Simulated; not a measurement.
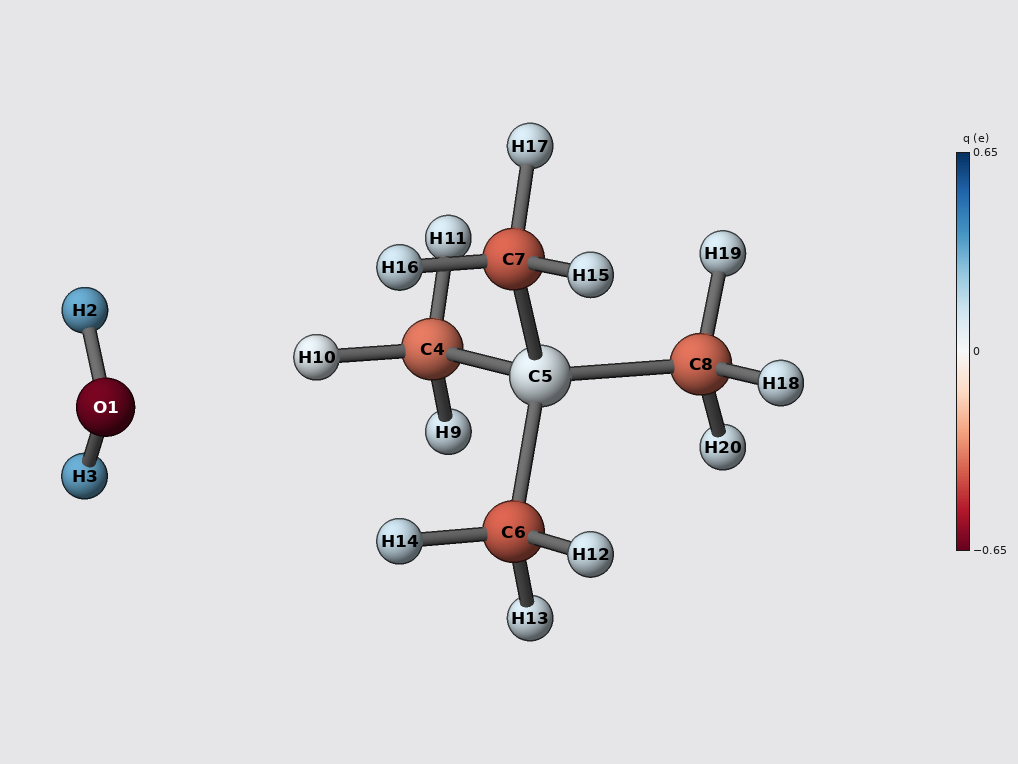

Atoms are coloured by their Mulliken charges. Computed geometry: PBE0-D4/def2-TZVP optimisation. No frequency run is at hand to confirm it as a minimum. Properties computed with RKS PBE0-D4/def2-TZVP.

Which atom carries the highest charge (most positive or least negative)?

H2, H3 (0.33 e).

And the lowest?

O1 (−0.62 e).

List the Mulliken charges.

```json
{"atom": "O1", "value (e)": "−0.62"}
{"atom": "H2", "value (e)": "0.33"}
{"atom": "H3", "value (e)": "0.33"}
{"atom": "C4", "value (e)": "−0.34"}
{"atom": "C5", "value (e)": "0.07"}
{"atom": "C6", "value (e)": "−0.38"}
{"atom": "C7", "value (e)": "−0.38"}
{"atom": "C8", "value (e)": "−0.36"}
{"atom": "H9", "value (e)": "0.12"}
{"atom": "H10", "value (e)": "0.06"}
{"atom": "H11", "value (e)": "0.12"}
{"atom": "H12", "value (e)": "0.11"}
{"atom": "H13", "value (e)": "0.11"}
{"atom": "H14", "value (e)": "0.14"}
{"atom": "H15", "value (e)": "0.11"}
{"atom": "H16", "value (e)": "0.13"}
{"atom": "H17", "value (e)": "0.11"}
{"atom": "H18", "value (e)": "0.12"}
{"atom": "H19", "value (e)": "0.11"}
{"atom": "H20", "value (e)": "0.11"}
```

Mulliken values depend strongly on the basis set and can even reverse the polarity of a bond.

The PBE0-D4/def2-TZVP relaxation behind this (20 atoms in its input) took 35 s of wall time on one NVIDIA H100 GPU, with 2 threads (processor not recorded). The GPU was shared, and the program was a development build.
